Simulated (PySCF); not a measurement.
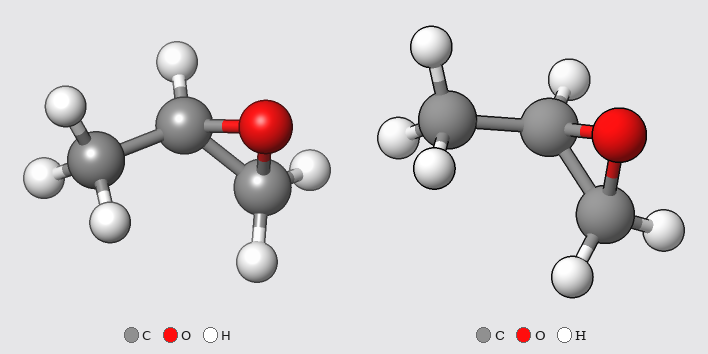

Source: calculation with PySCF.

The same structure drawn twice, from different directions.

Count the atoms of each element.

Answer. C₃H₆O, 10 atoms: 3 carbon, 6 hydrogen and 1 oxygen.

Does it have rings?

Answer. Independent rings (smallest set): 1 of 3 members.

Name some functional groups or characteristic bonds that it holds.

Answer. Among them: ether.

Count the bonded pairs by element.

Answer. 6 C–H, 2 C–C, 2 C–O.

How many sets of symmetry-equivalent atoms are there?

Answer. 10: 1 C, 1 C, 1 C, 1 O, 1 H, 1 H, 1 H, 1 H, 1 H, 1 H.

The PBE0-D3(BJ)/def2-SVP geometry optimisation behind this (10 atoms in its input) took 8.9 s of wall time on one thread (processor not recorded).
